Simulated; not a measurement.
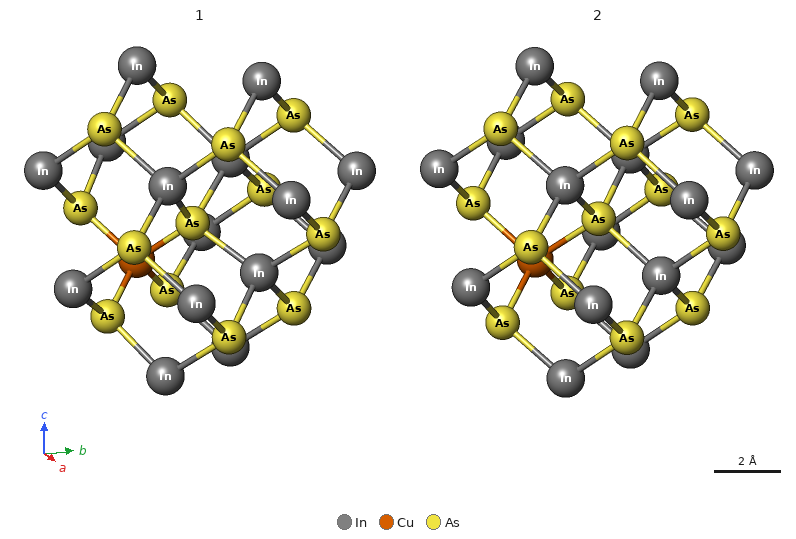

Two geometries of a defect cell of composition In31CuAs32 (cell charge −1), drawn at one scale. One is the start of a relaxation, the other its converged end. The picture is a ball-and-stick view of the atoms within 5.8 Å of the atom that moves most (axes of the cell of the calculation (origin shifted)), seen slightly off an axis.

The calculation used an electronic-structure code, DFT, PBEsol, PAW, plane waves. Set-up: plane-wave cutoff 420 eV; k-point mesh 1 × 1 × 1; mesh shifted by (0.25, 0.25, 0.25); collinear spin; atoms relaxed in a fixed cell; force threshold 0.03 eV/Å; at most 80 steps.

Which geometry has the lower energy?

Answer. Structure 1 is the relaxed one. The energy falls by 1.119 eV per cell of the calculation in 4 geometry steps. Largest force component: 0.81 eV/Å at the start, 0.018 eV/Å at the end. The largest move is that of an As atom, 0.32 Å along [−1 −1 −1]. Largest moves by element: As 0.32 Å, In 0.16 Å, Cu 0.02 Å. The lattice vectors keep their values. Among the contacts that change: As–Cu 2.664 → 2.366 Å, As–Cu 2.646 → 2.393 Å, As–Cu 2.626 → 2.388 Å, As–In 2.571 → 2.646 Å. Bond angles that change, for instance: As–In–As 107.9° → 117.2°, As–In–As 108.8° → 117.2°, In–As–In 110.8° → 103.2°.

Limits of the set-up: the cell is charged, on a uniform background, and energies carry no finite-size correction.

The PBEsol relaxation behind this (64 atoms in its input) took 8.5 s on one NVIDIA GB200 GPU, with 8 threads of Arm Neoverse V2. The command was `dft run in.yaml --threads 8 --pin off --max-ram 118750MiB --runs-dir r --events-out ev --progress --plain --backend cuda --devices 0, --max-vram 170GiB`. The host was shared with other jobs. The program was a development build.
